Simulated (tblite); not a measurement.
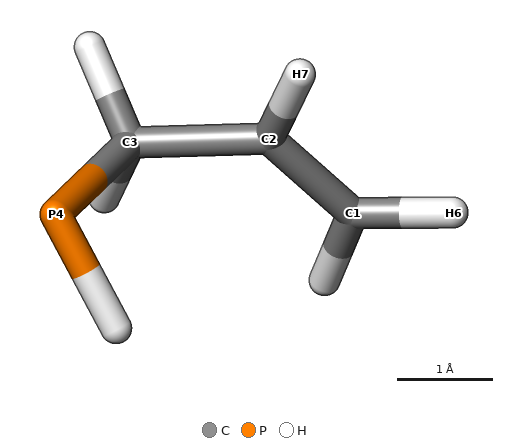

The starting structure (stick view, seen at a tilt; atoms are numbered from 1 in the order of the input).

**Geometry relaxation of C₃H₆P (charge −1)**

The run: geometry relaxation of C₃H₆P, charge −1, SMILES C=CC[PH-]. Method and program: GFN2-xTB, R-SCC (tblite 0.8.0).

The geometry comes from this level: GFN2-xTB.

### Input (script.py)
```python
import json
import numpy as np
from tblite.interface import Calculator
from tblite.interface import symbols_to_numbers
from scipy.optimize import minimize

symbols = list(map(str, np.loadtxt("start.xyz", skiprows=2, usecols=0, dtype=str, ndmin=1)))
numbers = np.array(symbols_to_numbers(symbols))
positions = np.loadtxt("start.xyz", skiprows=2, usecols=(1, 2, 3), ndmin=2) / 0.52917721

xtb = Calculator("GFN2-xTB", numbers, positions, charge=-1, uhf=0)
xtb.set("verbosity", 0)
xtb.set("accuracy", 0.01)
last, frames, energies, grads = [None], [], [], []

def fun(x):
    xtb.update(x.reshape(-1, 3))
    last[0] = xtb.singlepoint(last[0])
    return float(last[0].get('energy')), last[0].get('gradient').ravel()

def show(x):
    e, g = fun(x)
    frames.append(x.reshape(-1, 3).tolist())
    energies.append(e)
    grads.append(g.reshape(-1, 3).tolist())
    print(f"{len(energies) - 1:4d} {e:16.9f} {np.abs(g).max():12.3e} {np.linalg.norm(g):12.3e}")

print("step      energy/Eh       max grad     grad norm")
show(positions.ravel())
opt = minimize(fun, positions.ravel(), jac=True, method="BFGS", callback=show, options={"gtol": 3e-05, "maxiter": 500})
print("converged:", opt.success, "-", opt.message)
fun(opt.x)
res = last[0]
final = opt.x.reshape(-1, 3)
print("final geometry (angstrom)")
for s, p in zip(symbols, final * 0.529177210903):
    print(f"{s:<2} {p[0]:12.6f} {p[1]:12.6f} {p[2]:12.6f}")
print(f"Total energy: {res.get('energy') * 627.5095:.8f} kcal/mol")
eps = np.atleast_2d(res.get("orbital-energies")) * 27.211386
occ = np.atleast_2d(res.get("orbital-occupations"))
filled = occ.sum(axis=0) if eps.shape[0] == 1 else occ[0]
homo = np.nonzero(filled > 0.5)[0].max()
print(f"HOMO {eps[0, homo]:.4f} eV")
if homo + 1 < eps.shape[1]:
    print(f"LUMO {eps[0, homo + 1]:.4f} eV, gap {eps[0, homo + 1] - eps[0, homo]:.4f} eV")
mu = res.get("dipole") * 2.541746
print(f"Dipole moment: {np.linalg.norm(mu):.4f} D, components " + " ".join(f"{c:.4f}" for c in mu))
q = res.get("charges")
print("Charges:", " ".join(f"{s}{i + 1}={c:+.4f}" for i, (s, c) in enumerate(zip(symbols, q))))
out = {k: np.asarray(res.get(k)).tolist() for k in ("energy", "gradient", "charges", "dipole", "orbital-energies", "orbital-occupations")}
out.update(symbols=symbols, positions=(positions * 0.529177210903).tolist(), final=final.tolist(), frames=frames, step_energies=energies, grads=grads, success=bool(opt.success))
json.dump(out, open("results.json", "w"))
```

### File start.xyz
```
10

C     -1.082430     1.050140     0.275870
C      0.002390     0.362020     0.614680
C      0.344870    -0.982460     0.124100
P      1.784430    -0.808120    -1.084500
H     -1.844820     0.623580    -0.357940
H     -1.242300     2.071010     0.591220
H      0.760900     0.830370     1.230660
H     -0.500920    -1.474960    -0.364870
H      0.720820    -1.623620     0.926790
H      1.057060    -0.047950    -1.956000
```

Machine: 1 thread of Intel Xeon @ 2.50GHz (Skylake/Cascade Lake), 189 GiB of memory available, shared host.

Run as:
```bash
python script.py
```

### Log
```
step      energy/Eh       max grad     grad norm
   0    -12.131114107    3.033e-04    6.720e-04
   1    -12.131114402    1.966e-04    3.900e-04
   2    -12.131114603    1.322e-04    2.836e-04
   3    -12.131114719    8.811e-05    2.169e-04
   4    -12.131114778    6.284e-05    1.566e-04
   5    -12.131114812    4.714e-05    1.253e-04
   6    -12.131114837    4.648e-05    1.084e-04
   7    -12.131114853    4.202e-05    8.179e-05
   8    -12.131114861    2.991e-05    5.656e-05
converged: True - Optimization terminated successfully.
final geometry (angstrom)
C     -1.082914     1.049743     0.276057
C      0.002697     0.362038     0.614714
C      0.344858    -0.982450     0.124025
P      1.784697    -0.807930    -1.084609
H     -1.845706     0.624009    -0.358204
H     -1.242408     2.071110     0.590700
H      0.761726     0.829942     1.230938
H     -0.501101    -1.474767    -0.364580
H      0.720946    -1.623782     0.926890
H      1.057207    -0.047905    -1.955922
Total energy: -7612.38982105 kcal/mol
HOMO -3.1495 eV
LUMO -1.2219 eV, gap 1.9277 eV
Dipole moment: 9.2348 D, components -7.5547 3.0642 4.3382
Charges: C1=-0.1151 C2=-0.0128 C3=+0.0380 P4=-0.9138 H5=-0.0052 H6=-0.0163 H7=+0.0077 H8=-0.0151 H9=-0.0151 H10=+0.0477
```

### Trajectory as extended XYZ (Å, eV, eV/Å), 9 frames, from step=0 to step=8
```
10
Properties=species:S:1:pos:R:3:forces:R:3 step=0 energy=-330.10443
C    -1.0824    1.0501    0.2759   -0.0156  -0.0017  -0.0040
C     0.0024    0.3620    0.6147    0.0153  -0.0090   0.0035
C     0.3449   -0.9825    0.1241   -0.0083   0.0025  -0.0073
P     1.7844   -0.8081   -1.0845    0.0028   0.0031  -0.0045
H    -1.8448    0.6236   -0.3579   -0.0098   0.0017  -0.0055
H    -1.2423    2.0710    0.5912   -0.0009   0.0072  -0.0009
H     0.7609    0.8304    1.2307    0.0110   0.0002   0.0067
H    -0.5009   -1.4750   -0.3649    0.0007   0.0019   0.0031
H     0.7208   -1.6236    0.9268    0.0028  -0.0041   0.0061
H     1.0571   -0.0479   -1.9560    0.0021  -0.0017   0.0027
10
Properties=species:S:1:pos:R:3:forces:R:3 step=1 energy=-330.10444
C    -1.0826    1.0501    0.2758    0.0000  -0.0067   0.0025
C     0.0026    0.3619    0.6147   -0.0009   0.0027  -0.0009
C     0.3448   -0.9824    0.1240   -0.0017  -0.0017  -0.0020
P     1.7845   -0.8081   -1.0845    0.0026   0.0022  -0.0031
H    -1.8449    0.6236   -0.3580   -0.0101   0.0012  -0.0058
H    -1.2423    2.0711    0.5912   -0.0009   0.0046  -0.0017
H     0.7610    0.8304    1.2307    0.0099  -0.0006   0.0056
H    -0.5009   -1.4749   -0.3648   -0.0016   0.0009   0.0016
H     0.7208   -1.6237    0.9268    0.0013  -0.0019   0.0022
H     1.0571   -0.0480   -1.9560    0.0014  -0.0008   0.0016
10
Properties=species:S:1:pos:R:3:forces:R:3 step=2 energy=-330.10444
C    -1.0827    1.0500    0.2758    0.0009  -0.0027   0.0035
C     0.0026    0.3619    0.6147   -0.0022   0.0051  -0.0004
C     0.3447   -0.9825    0.1240    0.0039  -0.0026   0.0027
P     1.7845   -0.8080   -1.0846    0.0019   0.0009  -0.0008
H    -1.8451    0.6236   -0.3581   -0.0068   0.0019  -0.0032
H    -1.2423    2.0712    0.5912   -0.0004  -0.0007  -0.0031
H     0.7612    0.8304    1.2308    0.0056  -0.0025   0.0023
H    -0.5009   -1.4749   -0.3648   -0.0033  -0.0001   0.0002
H     0.7209   -1.6237    0.9269   -0.0003   0.0003  -0.0013
H     1.0571   -0.0480   -1.9559    0.0005   0.0003   0.0001
10
Properties=species:S:1:pos:R:3:forces:R:3 step=3 energy=-330.10445
C    -1.0828    1.0499    0.2759   -0.0001  -0.0005   0.0024
C     0.0027    0.3620    0.6147   -0.0014   0.0038  -0.0001
C     0.3447   -0.9825    0.1240    0.0045  -0.0009   0.0033
P     1.7846   -0.8080   -1.0847    0.0012  -0.0002   0.0010
H    -1.8454    0.6237   -0.3582   -0.0026   0.0027  -0.0001
H    -1.2423    2.0712    0.5911   -0.0002  -0.0033  -0.0036
H     0.7614    0.8303    1.2309    0.0019  -0.0034  -0.0004
H    -0.5010   -1.4749   -0.3648   -0.0026   0.0001   0.0003
H     0.7209   -1.6237    0.9269   -0.0005   0.0007  -0.0021
H     1.0571   -0.0480   -1.9559   -0.0001   0.0011  -0.0007
10
Properties=species:S:1:pos:R:3:forces:R:3 step=4 energy=-330.10445
C    -1.0828    1.0499    0.2759   -0.0008  -0.0002   0.0011
C     0.0027    0.3620    0.6147   -0.0005   0.0010  -0.0002
C     0.3448   -0.9825    0.1240    0.0022   0.0009   0.0015
P     1.7846   -0.8080   -1.0847    0.0006  -0.0004   0.0016
H    -1.8455    0.6237   -0.3583   -0.0001   0.0029   0.0018
H    -1.2424    2.0712    0.5910   -0.0003  -0.0031  -0.0032
H     0.7616    0.8303    1.2310   -0.0001  -0.0032  -0.0016
H    -0.5010   -1.4749   -0.3647   -0.0007   0.0008   0.0010
H     0.7209   -1.6238    0.9269   -0.0001   0.0002  -0.0012
H     1.0572   -0.0480   -1.9559   -0.0002   0.0012  -0.0008
10
Properties=species:S:1:pos:R:3:forces:R:3 step=5 energy=-330.10445
C    -1.0829    1.0498    0.2760   -0.0007  -0.0004   0.0002
C     0.0027    0.3621    0.6147    0.0001  -0.0012  -0.0003
C     0.3448   -0.9825    0.1240   -0.0003   0.0016  -0.0002
P     1.7847   -0.8080   -1.0847    0.0000  -0.0001   0.0014
H    -1.8456    0.6238   -0.3583    0.0008   0.0023   0.0023
H    -1.2424    2.0712    0.5909   -0.0004  -0.0015  -0.0024
H     0.7617    0.8302    1.2310   -0.0008  -0.0024  -0.0018
H    -0.5011   -1.4749   -0.3647    0.0008   0.0013   0.0016
H     0.7209   -1.6238    0.9269    0.0004  -0.0003  -0.0003
H     1.0572   -0.0480   -1.9559    0.0002   0.0008  -0.0004
10
Properties=species:S:1:pos:R:3:forces:R:3 step=6 energy=-330.10445
C    -1.0829    1.0498    0.2760   -0.0002  -0.0005  -0.0002
C     0.0027    0.3621    0.6147    0.0003  -0.0024  -0.0004
C     0.3449   -0.9825    0.1240   -0.0016   0.0011  -0.0011
P     1.7847   -0.8080   -1.0847   -0.0005   0.0004   0.0007
H    -1.8457    0.6239   -0.3583    0.0005   0.0011   0.0018
H    -1.2424    2.0711    0.5908   -0.0004   0.0003  -0.0013
H     0.7617    0.8301    1.2310   -0.0008  -0.0014  -0.0014
H    -0.5011   -1.4748   -0.3647    0.0014   0.0014   0.0016
H     0.7209   -1.6238    0.9269    0.0006  -0.0004   0.0003
H     1.0572   -0.0479   -1.9559    0.0006   0.0003   0.0001
10
Properties=species:S:1:pos:R:3:forces:R:3 step=7 energy=-330.10445
C    -1.0829    1.0498    0.2760    0.0003  -0.0002  -0.0002
C     0.0027    0.3621    0.6147    0.0001  -0.0022  -0.0002
C     0.3449   -0.9825    0.1240   -0.0014  -0.0001  -0.0009
P     1.7847   -0.8079   -1.0846   -0.0006   0.0008   0.0001
H    -1.8457    0.6240   -0.3582   -0.0002  -0.0001   0.0010
H    -1.2424    2.0711    0.5907   -0.0003   0.0014  -0.0005
H     0.7617    0.8300    1.2310   -0.0004  -0.0005  -0.0009
H    -0.5011   -1.4748   -0.3646    0.0009   0.0009   0.0010
H     0.7209   -1.6238    0.9269    0.0006  -0.0001   0.0003
H     1.0572   -0.0479   -1.9559    0.0009   0.0000   0.0005
10
Properties=species:S:1:pos:R:3:forces:R:3 step=8 energy=-330.10445
C    -1.0829    1.0497    0.2761    0.0005   0.0002  -0.0001
C     0.0027    0.3620    0.6147   -0.0003  -0.0011   0.0000
C     0.3449   -0.9825    0.1240   -0.0005  -0.0008  -0.0003
P     1.7847   -0.8079   -1.0846   -0.0004   0.0008   0.0000
H    -1.8457    0.6240   -0.3582   -0.0006  -0.0006   0.0005
H    -1.2424    2.0711    0.5907    0.0000   0.0015  -0.0002
H     0.7617    0.8299    1.2309    0.0000  -0.0001  -0.0006
H    -0.5011   -1.4748   -0.3646    0.0000   0.0002   0.0002
H     0.7209   -1.6238    0.9269    0.0005   0.0001   0.0000
H     1.0572   -0.0479   -1.9559    0.0009   0.0001   0.0004
```

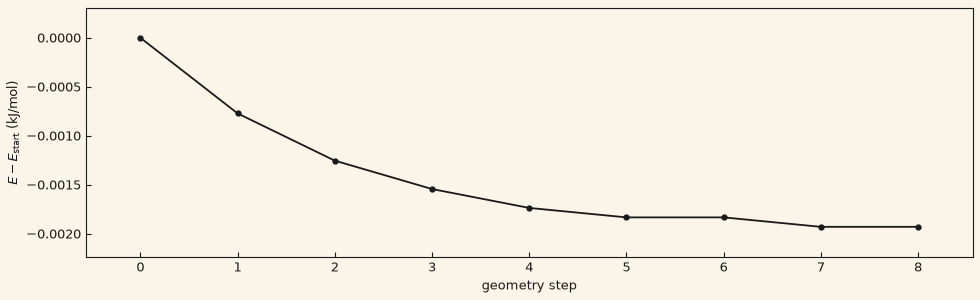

Progress of the relaxation, step by step (steps are counted from 0). No atom moves by more than 0.005 Å after the best rigid fit. The energy falls by next to nothing (0.0 kJ/mol) in 8 geometry steps. Largest force component: 0.016 eV/Å at the start, 0.0015 eV/Å at the end.

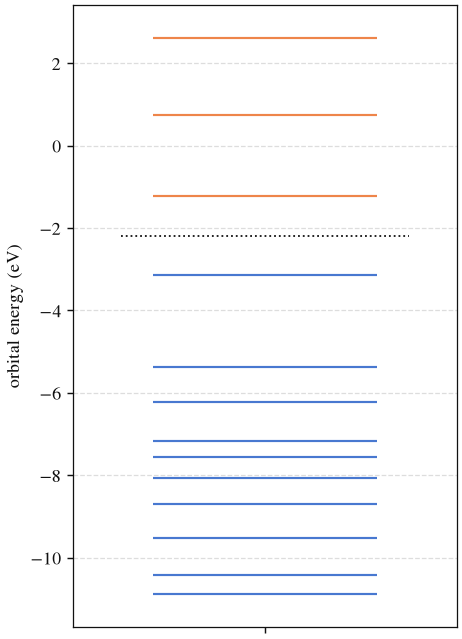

Orbital energies near the frontier; the dotted line parts filled from empty levels, and levels within 0.02 eV of each other stand side by side. Highest filled −3.15 eV, lowest empty −1.22 eV, 1.93 eV apart.

### Key numbers

| quantity | value |
| --- | --- |
| outcome | converged |
| total energy | −12.131115 hartree |
| basis functions | 27 |
| largest force | 0.002 eV/Å |
| HOMO | −3.15 eV |
| LUMO | −1.22 eV |
| wall time | 1.3 s |
| peak memory | 0.081 GiB |
